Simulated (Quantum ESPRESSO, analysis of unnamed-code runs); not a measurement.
## BN (F-43m):V_B-H1 (−2), modes by finite differences (Quantum ESPRESSO)

Aim: the highest vibrational modes at V_B-H1 in BN (F-43m), charge −2, from forces under small displacements. Model: a cell of 64 host atoms with 1 B taken out and 1 H put in.

Program: Quantum ESPRESSO 7.5. Level of theory: Quantum ESPRESSO plane-wave DFT, PBE, GBRV 1.5 PBE potentials; relaxation and finite-displacement force constants of a defect supercell. Results are calculated unless marked as measured.

### Step 1. The structure

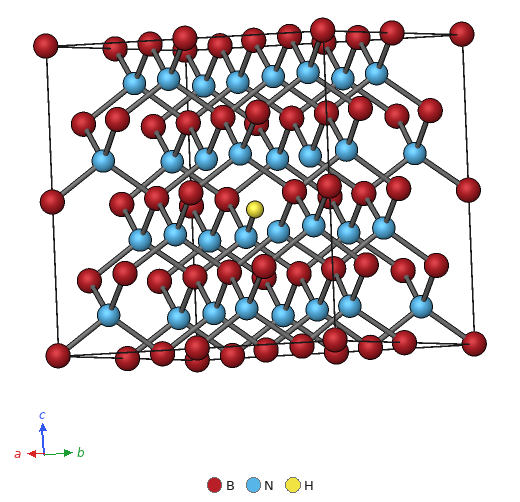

The starting structure, seen slightly off an axis (boron red, nitrogen blue, hydrogen yellow). Bonds to atoms that aren't drawn are left out. Some periodic images of atoms are drawn too.

The cell holds 64 atoms: 31 B, 32 N and 1 H. Its edges and angles: a = 7.249 Å, b = 7.249 Å, c = 7.249 Å, α = 90.0°, β = 90.0°, γ = 90.0°. It derives from BN. Nearest the centre at fractional (0.500, 0.500, 0.500): H64 at 0.52 Å, N31 at 1.55 Å, N53 at 1.56 Å, N46 at 1.58 Å, N8 at 1.58 Å, B19 at 2.55 Å, B42 at 2.55 Å, B28 at 2.55 Å. The cell carries charge −2.

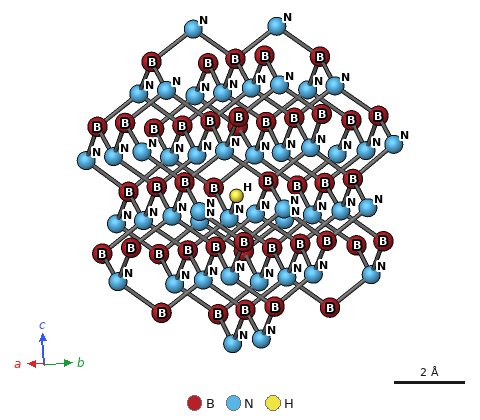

The atoms within 5 Å of the centre.

The host's cell was relaxed beforehand at this level; the supercell's shortest repeat is 7.2 Å, and it is sampled at the zone centre.

### Step 2. Relaxation

Harmonic modes want a structure without forces; the start is slightly displaced and has no symmetry.

pw.in reads:

```
&CONTROL
  calculation = 'relax'
  prefix = 'pwscf'
  outdir = './tmp'
  pseudo_dir = './pseudo'
  tprnfor = .true.
  disk_io = 'low'
  nstep = 90
  forc_conv_thr = 0.00047
  etot_conv_thr = 0.0001
/
&SYSTEM
  ibrav = 0
  nat = 64
  ntyp = 3
  ecutwfc = 45
  ecutrho = 360
  nbnd = 136
  occupations = 'smearing'
  smearing = 'fd'
  degauss = 0.00073499
  tot_charge = -2
  nosym = .true.
/
&ELECTRONS
  conv_thr = 6d-08
  electron_maxstep = 100
  mixing_beta = 0.5
/
&IONS
  ion_dynamics = 'bfgs'
/
ATOMIC_SPECIES
B     10.8100 b_pbe_v1.4.uspp.F.UPF
N     14.0070 n_pbe_v1.2.uspp.F.UPF
H      1.0080 h_pbe_v1.4.uspp.F.UPF
CELL_PARAMETERS angstrom
   7.2487577821    0.0000000000    0.0000000000
   0.0000000000    0.0000000000   -7.2487577821
   0.0000000000    7.2487577821    0.0000000000
ATOMIC_POSITIONS angstrom
B      0.0073757194    0.0152861915    0.0091715632
B      0.0155206868    1.8464506719   -1.8272903125
B      1.8343260649    1.8277299275    0.0009166010
B      1.7954021723    0.0004589492   -1.8085799256
N      0.9353842314    2.7372016637   -0.9004999362
N      0.9133687218    0.8982918430   -2.7311532460
N      2.7291501693    0.9042973777   -0.9114280796
N      2.6956213615    2.7082574374   -2.7381078931
B      0.0181919060    3.6123586498   -0.0041021460
B      0.0099329190    5.4548806966   -1.7888719514
B      1.7916819915    5.4520351901    0.0203068199
B      1.7961114197    3.6508865290   -1.8281265522
N      0.8994001865    6.3666971347   -0.8910506262
N      0.8914126497    4.5598374909   -2.7365837790
N      2.7276955097    4.5684823281   -0.9055425971
N      2.7142298469    6.3382365093   -2.6957794468
B     -0.0095590582    0.0122999835   -3.6229617075
B     -0.0020313466    1.8244439218   -5.4555915681
B      1.8276791578    1.8197086469   -3.6499847415
B      1.8232190652    0.0043302184   -5.4341738254
N      0.9173489397    2.7411787101   -4.5321260287
N      0.9115414661    0.9197432160   -6.3487085770
N      2.7421177492    0.9155954986   -4.5427801052
N      2.7389644504    2.7367502419   -6.3677417522
B     -0.0060296625    3.6450073578   -3.6208053739
B     -0.0082438172    5.4366739752   -5.4498438500
B      1.8320923454    5.4585786489   -3.6226661126
B      1.7993926682    3.6064511152   -5.4108394729
N      0.8950667767    6.3516442092   -4.5310893156
N      0.8937235135    4.5060428052   -6.3331363068
N      2.7197738058    4.5187786758   -4.5113970635
N      2.7241768418    6.3514727075   -6.3322415542
B      3.6315275766   -0.0026947321    0.0151780595
B      3.5912897126    1.8183075590   -1.8099044008
B      5.4258545617    1.7960341575    0.0318979073
B      5.4472661183   -0.0081059856   -1.8129240308
N      4.5215015083    2.7143462692   -0.8854556369
N      4.5248528367    0.9019615673   -2.7385586297
N      6.3449732125    0.9275779764   -0.8954407069
N      6.3504962668    2.7224716677   -2.7236088022
B      3.6269566879    3.6044735366    0.0070777991
B      3.6330272072    5.4221126966   -1.8188836602
B      5.4382792306    5.4582987427    0.0172180439
B      5.4458345868    3.6290681624   -1.8213710110
N      4.5172980937    6.3763987513   -0.8953534335
N      4.5465572761    4.5099698778   -2.7046285733
N      6.3410149664    4.5391206144   -0.9146798367
N      6.3405751866    6.3610838261   -2.7051706709
B      3.6468384220    0.0111892055   -3.6201610285
B      3.6184949329    1.8210661349   -5.4558210396
B      5.4375717645    1.8076229343   -3.6387227729
B      5.4359625731   -0.0144978808   -5.4572548850
N      4.5387569435    2.7216117141   -4.5131524518
N      4.5627472945    0.8870079824   -6.3116748208
N      6.3187771126    0.9007613567   -4.4956422574
N      6.3245532448    2.7485739999   -6.3352153858
B      3.6090979369    5.4642239074   -5.4243101006
B      5.4488181344    5.4299299374   -3.6370282514
B      5.4479874696    3.6006356354   -5.4287791189
N      4.5414201789    6.3542947564   -4.5408676891
N      4.5375598871    4.5384060942   -6.3738176317
N      6.3613720552    4.5196053321   -4.5084129840
N      6.3158454472    6.3333021650   -6.3424775803
H      3.3319993712    3.3192033523   -3.3205529323
K_POINTS gamma
```

Run with:

```sh
$ OMP_NUM_THREADS=1 mpirun -n 4 pw.x -in pw.in > pw.out
```

Log:

```text
[shortened: banners, details of potentials and solvers, and blank lines are left out]
     gamma-point specific algorithms are used
     bravais-lattice index     =            0
     lattice parameter (alat)  =      13.6982  a.u.
     unit-cell volume          =    2570.3210 (a.u.)^3
     number of atoms/cell      =           64
     number of atomic types    =            3
     number of electrons       =       256.00
     number of Kohn-Sham states=          136
     kinetic-energy cutoff     =      45.0000  Ry
     charge density cutoff     =     360.0000  Ry
     scf convergence threshold =      6.0E-08
     mixing beta               =       0.5000
     number of iterations used =            8  plain     mixing
     energy convergence thresh.=      1.0E-04
     force convergence thresh. =      4.7E-04
     Exchange-correlation=  SLA  PW   PBX  PBC
                           (   1   4   3   4   0   0   0)
     nstep                     =           90
     crystal axes: (cart. coord. in units of alat)
               a(1) = (   1.000000   0.000000   0.000000 )
               a(2) = (   0.000000   0.000000  -1.000000 )
               a(3) = (   0.000000   1.000000   0.000000 )
     PseudoPot. # 1 for B  read from file:
     b_pbe_v1.4.uspp.F.UPF
     Pseudo is Ultrasoft + core correction, Zval =  3.0
     PseudoPot. # 2 for N  read from file:
     n_pbe_v1.2.uspp.F.UPF
     Pseudo is Ultrasoft + core correction, Zval =  5.0
     PseudoPot. # 3 for H  read from file:
     h_pbe_v1.4.uspp.F.UPF
     Pseudo is Ultrasoft, Zval =  1.0
     atomic species   valence    mass     pseudopotential
     B                 3.00    10.81000     B ( 1.00)
     N                 5.00    14.00700     N ( 1.00)
     H                 1.00     1.00800     H ( 1.00)
     No symmetry found
     site n.     atom                  positions (alat units)
         1        B      tau(   1) = (   0.0010175   0.0021088   0.0012653  )
         2        B      tau(   2) = (   0.0021412   0.2547265  -0.2520832  )
         3        B      tau(   3) = (   0.2530539   0.2521439   0.0001264  )
         4        B      tau(   4) = (   0.2476841   0.0000633  -0.2495020  )
[...]
number of k points=     1  Fermi-Dirac smearing, width (Ry)=  0.0007
                       cart. coord. in units 2pi/alat
        k(    1) = (   0.0000000   0.0000000   0.0000000), wk =   2.0000000
     Dense  grid:   148350 G-vectors     FFT dimensions: (  90,  90,  90)
     Smooth grid:    52472 G-vectors     FFT dimensions: (  60,  60,  60)
     starting charge     253.9910, renormalised to     256.0000
     Self-consistent Calculation
     iteration #  1     ecut=    45.00 Ry     beta= 0.50
     total energy              =    -845.48081421 Ry
     estimated scf accuracy    <       7.00916683 Ry
     iteration #  2     ecut=    45.00 Ry     beta= 0.50
     total energy              =    -846.92888381 Ry
     estimated scf accuracy    <       0.72607194 Ry
     iteration #  3     ecut=    45.00 Ry     beta= 0.50
     total energy              =    -846.96971627 Ry
     estimated scf accuracy    <       0.17134143 Ry
[...]
[... 50 further cycles ...]
[...]
estimated scf accuracy    <       0.00000011 Ry
     iteration #  4     ecut=    45.00 Ry     beta= 0.50
     total energy              =    -847.15754084 Ry
     estimated scf accuracy    <       0.00000001 Ry
     iteration #  5     ecut=    45.00 Ry     beta= 0.50
     total energy              =    -847.15754084 Ry
     estimated scf accuracy    <          1.8E-09 Ry
     iteration #  6     ecut=    45.00 Ry     beta= 0.50
     End of self-consistent calculation
          k = 0.0000 0.0000 0.0000 (  6567 PWs)   bands (ev):
    -9.3567  -7.5294  -7.4672  -7.4659  -7.3609  -7.3600  -7.1600  -5.9430
    -5.8036  -5.8025  -5.7543  -5.7538  -5.7056  -5.7012  -5.6880  -5.6874
    -5.6128  -5.6125  -5.4308  -5.2121  -4.9024  -4.9019  -4.5006  -3.8540
    -3.8536  -3.7737  -3.4925  -3.4767  -3.4762  -3.3469  -2.9265  -2.9252
[...]
the Fermi energy is    14.5031 ev
!    total energy              =    -847.15754084 Ry
     estimated scf accuracy    <          1.2E-10 Ry
     smearing contrib. (-TS)   =       0.00000000 Ry
     internal energy E=F+TS    =    -847.15754084 Ry
     The total energy is F=E-TS. E is the sum of the following terms:
     one-electron contribution =     133.72258262 Ry
     hartree contribution      =     120.08305571 Ry
     xc contribution           =    -273.22788546 Ry
     ewald contribution        =    -827.73529371 Ry
     convergence has been achieved in   6 iterations
     Forces acting on atoms (cartesian axes, Ry/au):
     atom    1 type  1   force =     0.00026700    0.00020705   -0.00005784
     atom    2 type  1   force =    -0.00025145   -0.00019370   -0.00011460
     atom    3 type  1   force =    -0.00006976    0.00020639    0.00032827
     atom    4 type  1   force =     0.00016194   -0.00028561   -0.00011992
[...]
Total force =     0.002702     Total SCF correction =     0.000015
     Energy error            =      2.1E-05 Ry
     Gradient error          =      5.9E-04 Ry/Bohr
     number of scf cycles    =   9
     number of bfgs steps    =   8
     energy             old  =    -847.1575194536 Ry
     energy             new  =    -847.1575408375 Ry
     CASE: energy            _new < energy            _old
     new trust radius        =       0.0027867354 bohr
     new conv_thr            =       0.0000000006 Ry
ATOMIC_POSITIONS (angstrom)
B                0.0029839974        0.0066761953        0.0002194947
B               -0.0033199740        1.8259402558       -1.8186781493
B                1.8222106984        1.8255642256        0.0065568251
B                1.8220079845        0.0003642825       -1.8186938756
[...]
Self-consistent Calculation
     iteration #  1     ecut=    45.00 Ry     beta= 0.50
     total energy              =    -847.15754891 Ry
     estimated scf accuracy    <       0.00000266 Ry
     iteration #  2     ecut=    45.00 Ry     beta= 0.50
     total energy              =    -847.15754924 Ry
     estimated scf accuracy    <       0.00000034 Ry
     iteration #  3     ecut=    45.00 Ry     beta= 0.50
     total energy              =    -847.15754929 Ry
     estimated scf accuracy    <       0.00000006 Ry
     iteration #  4     ecut=    45.00 Ry     beta= 0.50
     total energy              =    -847.15754930 Ry
     estimated scf accuracy    <          5.9E-09 Ry
     iteration #  5     ecut=    45.00 Ry     beta= 0.50
     total energy              =    -847.15754930 Ry
     estimated scf accuracy    <          7.7E-10 Ry
     iteration #  6     ecut=    45.00 Ry     beta= 0.50
     End of self-consistent calculation
          k = 0.0000 0.0000 0.0000 (  6567 PWs)   bands (ev):
    -9.3565  -7.5293  -7.4662  -7.4655  -7.3606  -7.3602  -7.1610  -5.9433
    -5.8030  -5.8024  -5.7535  -5.7534  -5.7057  -5.7003  -5.6879  -5.6878
    -5.6130  -5.6129  -5.4310  -5.2125  -4.9025  -4.9022  -4.5011  -3.8539
    -3.8533  -3.7736  -3.4916  -3.4767  -3.4764  -3.3474  -2.9267  -2.9258
[...]
the Fermi energy is    14.5032 ev
!    total energy              =    -847.15754930 Ry
     estimated scf accuracy    <          4.5E-11 Ry
     smearing contrib. (-TS)   =       0.00000000 Ry
     internal energy E=F+TS    =    -847.15754930 Ry
     The total energy is F=E-TS. E is the sum of the following terms:
     one-electron contribution =     133.73630276 Ry
     hartree contribution      =     120.07645634 Ry
     xc contribution           =    -273.22786189 Ry
     ewald contribution        =    -827.74244652 Ry
     convergence has been achieved in   6 iterations
     Forces acting on atoms (cartesian axes, Ry/au):
     atom    1 type  1   force =     0.00022871    0.00013972   -0.00009448
     atom    2 type  1   force =    -0.00024440   -0.00007427   -0.00014599
     atom    3 type  1   force =    -0.00002498    0.00023262    0.00029198
     atom    4 type  1   force =     0.00013596   -0.00025861   -0.00011573
[...]
Total force =     0.001705     Total SCF correction =     0.000008
     Energy error            =      8.5E-06 Ry
     Gradient error          =      3.9E-04 Ry/Bohr
     bfgs converged in  10 scf cycles and   9 bfgs steps
     (criteria: energy <  1.0E-04 Ry, force <  4.7E-04 Ry/Bohr)
     End of BFGS Geometry Optimization
     Final energy             =    -847.1575493024 Ry
Begin final coordinates
ATOMIC_POSITIONS (angstrom)
B                0.0029839974        0.0066761953        0.0002194947
B               -0.0033199740        1.8259402558       -1.8186781493
B                1.8222106984        1.8255642256        0.0065568251
B                1.8220079845        0.0003642825       -1.8186938756
[...]
End final coordinates
   JOB DONE.
```

The job ended after 31 s (4 MPI ranks of AMD EPYC 9R45 (Zen 5), shared host; peak memory 0.63 GiB; 2.1 min of CPU time).

Relaxation path:

```csv
step,energy less that of the first step (eV)
0,0.0000
1,-1.8793
2,-2.1780
3,-2.2423
4,-2.2634
5,-2.2700
6,-2.2719
7,-2.2726
8,-2.2729
9,-2.2730
```

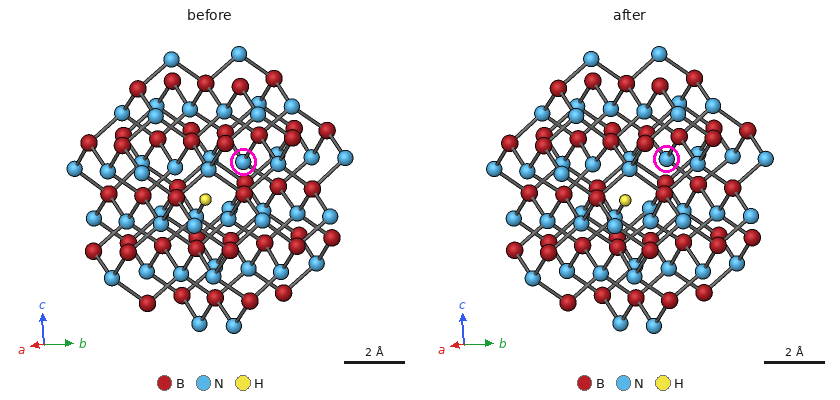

Before and after: the atoms that start within 5 Å of the centre. N31, which moves most, is ringed if it is among them.

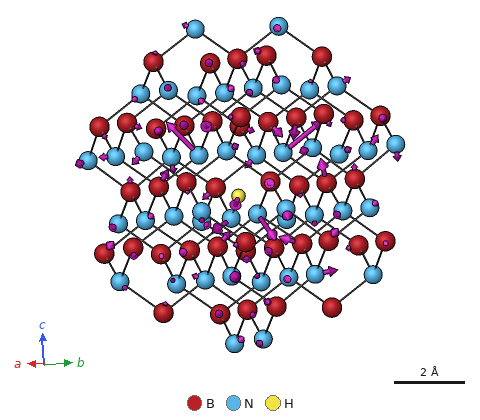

Displacements in the relaxation near the centre, exaggerated; the longest in the cell stands for 0.15 Å.

The atoms that moved most (Å):

```csv
atom,dx,dy,dz,length
N31,-0.083,0.090,-0.091,0.153
N53,0.067,-0.081,-0.089,0.138
N46,0.059,0.099,0.071,0.136
N8,-0.025,-0.035,0.071,0.083
H64,-0.048,-0.037,0.041,0.073
B28,0.036,0.061,-0.004,0.071
B58,-0.040,-0.017,0.048,0.065
B50,0.045,0.019,0.040,0.063
```

First to last step the energy falls by 2.273 eV; the largest move, 0.15 Å, is that of N31.

### Step 3. Displaced atoms

Forces at +u and −u give one row of force constants by a central difference; the threshold is tighter, since small differences of forces are read.

5 atoms, the light atom and those nearest to it (N8, N31, N46, N53 and H64) are moved by ±0.015 Å along x, y and z, one at a time: 30 runs. The first:

pw.in reads:

```
&CONTROL
  calculation = 'scf'
  prefix = 'pwscf'
  outdir = './tmp'
  pseudo_dir = './pseudo'
  tprnfor = .true.
  disk_io = 'low'
/
&SYSTEM
  ibrav = 0
  nat = 64
  ntyp = 3
  ecutwfc = 45
  ecutrho = 360
  nbnd = 136
  occupations = 'smearing'
  smearing = 'fd'
  degauss = 0.00073499
  tot_charge = -2
  nosym = .true.
/
&ELECTRONS
  conv_thr = 1d-09
  electron_maxstep = 100
  mixing_beta = 0.5
  startingpot = 'file'
  startingwfc = 'file'
/
ATOMIC_SPECIES
B     10.8100 b_pbe_v1.4.uspp.F.UPF
N     14.0070 n_pbe_v1.2.uspp.F.UPF
H      1.0080 h_pbe_v1.4.uspp.F.UPF
CELL_PARAMETERS angstrom
   7.2487577821    0.0000000000    0.0000000000
   0.0000000000    0.0000000000   -7.2487577821
   0.0000000000    7.2487577821    0.0000000000
ATOMIC_POSITIONS angstrom
B      0.0029839974    0.0066761953    0.0002194947
B     -0.0033199740    1.8259402559   -1.8186781493
[... 5 atom lines left out ...]
N      2.6857160846    2.6733691232   -2.6672598179
[... 22 atom lines left out ...]
N      2.6365145623    4.6090380444   -4.6020588229
[... 14 atom lines left out ...]
N      4.6055132062    4.6091425355   -2.6332603243
[... 6 atom lines left out ...]
N      4.6052828268    2.6401237959   -4.6019747846
[... 5 atom lines left out ...]
B      5.4090736881    3.5957784403   -5.4055002045
[... 4 atom lines left out ...]
H      3.2837426625    3.2824136706   -3.2798534155
K_POINTS gamma
```

Log:

```text
[shortened: banners, details of potentials and solvers, and blank lines are left out]
[banner, memory and clock lines left out]
     gamma-point specific algorithms are used
     bravais-lattice index     =            0
     lattice parameter (alat)  =      13.6982  a.u.
     unit-cell volume          =    2570.3210 (a.u.)^3
     number of atoms/cell      =           64
     number of atomic types    =            3
     number of electrons       =       256.00
     number of Kohn-Sham states=          136
     kinetic-energy cutoff     =      45.0000  Ry
     charge density cutoff     =     360.0000  Ry
     scf convergence threshold =      1.0E-09
     mixing beta               =       0.5000
     number of iterations used =            8  plain     mixing
     Exchange-correlation=  SLA  PW   PBX  PBC
                           (   1   4   3   4   0   0   0)
     crystal axes: (cart. coord. in units of alat)
               a(1) = (   1.000000   0.000000   0.000000 )
[...]
The initial density is read from file :
     ./tmp/pwscf.save/charge-density
     Self-consistent Calculation
     iteration #  1     ecut=    45.00 Ry     beta= 0.50
     total energy              =    -847.15405634 Ry
     estimated scf accuracy    <       0.01502090 Ry
     iteration #  2     ecut=    45.00 Ry     beta= 0.50
[...]
total energy              =    -847.15718588 Ry
     estimated scf accuracy    <          1.2E-09 Ry
     iteration #  9     ecut=    45.00 Ry     beta= 0.50
[...]
k = 0.0000 0.0000 0.0000 (  6567 PWs)   bands (ev):
    -9.3565  -7.5273  -7.4668  -7.4658  -7.3612  -7.3595  -7.1627  -5.9423
[...]
the Fermi energy is    14.5030 ev
!    total energy              =    -847.15718588 Ry
     estimated scf accuracy    <          2.5E-10 Ry
[...]
convergence has been achieved in   9 iterations
     Forces acting on atoms (cartesian axes, Ry/au):
     atom    1 type  1   force =     0.00015121    0.00014990   -0.00010431
[...]
Total force =     0.029093     Total SCF correction =     0.000027
```

Wall time 4.9 s (4 MPI ranks); peak memory 0.51 GiB; 19 s of CPU time.

Force on H64 when it is itself moved (eV/Å):

```csv
move,Fx,Fy,Fz
−x,0.1904,0.1381,-0.1232
+x,-0.1967,-0.1070,0.1221
−y,0.1215,0.2056,-0.1229
+y,-0.1236,-0.1791,0.1221
−z,-0.1236,-0.1070,0.1951
+z,0.1217,0.1380,-0.1917
```

The 30 runs took 2.3 min together.

### Step 4. The modes

The force constants among the moved atoms are symmetrised, corrected on the diagonal by the sum over all atoms, weighted by the masses and diagonalised.

Frequencies (cm⁻¹): 638, 638, 684, 737, 780, 781, 904, 905, 905, 932, 936, 936, 1188, 1191, 2898.

The highest, neighbours within 1.3 cm⁻¹ together:

```csv
mode (cm⁻¹),modes,mostly on,share
2898,1,H64,0.93
1191,1,H64,0.82
1188,1,H64,0.81
936,2,3 N atoms,1.00
932,1,3 N atoms,0.99
905,3,3 N atoms,0.99
781,2,N8,0.84
737,1,4 N atoms,0.95
```

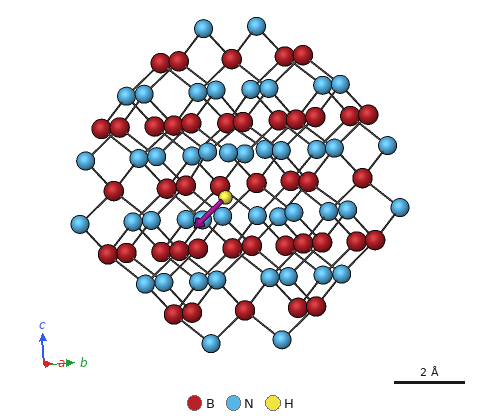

Displacements in the mode at 2898 cm⁻¹; arrows are exaggerated.

With one mass changed (modes that lie mostly on that atom and can be followed):

```csv
atom,new mass (u),mode (cm⁻¹),with the new mass (cm⁻¹),old over new
H64,2.014,2898,2121,1.367
H64,2.014,1191,967,1.231
H64,2.014,1188,967,1.229
```

### Step 5. Summary of results

| Item | Value |
| --- | --- |
| atoms displaced | 5 |
| highest modes | 2898, 1191, 1188, 936 (2 modes) cm⁻¹ |
| highest mode lies on | H64, share 0.93 |

The highest mode lies at 2898 cm⁻¹, with a share of 0.93 on H64. In the relaxed cell the nearest neighbours of H64 are N8 at 1.06 Å, N53 at 1.98 Å and N46 at 1.98 Å. A mass of 2.01 u on H64 moves the 2898 cm⁻¹ mode to 2121 cm⁻¹, a ratio of 1.367 against 1.414 for the atom alone on a fixed wall. The host's spectrum isn't part of this session; modes inside it are discrete here only because the other atoms are held. The runs told in this session's steps took 2.9 min of wall time together, on 4 MPI ranks. Limits: harmonic modes at zero temperature, one cell at the zone centre, and PBE's own bond lengths, which move frequencies by a few per cent; hydrogen in a bridge or a short hydrogen bond is strongly anharmonic, and modes on the outer displaced atoms depend on the cut.

[Logs are printed without paths, hosts, clocks, repeated set-up lines and the standing remarks that a program may print on its own settings, such as how far it seeks lower states.]

[Hosts, paths, dates, database ids (printed as entryN), source tags and the programs' standing remarks are cut or masked in the printed files.]
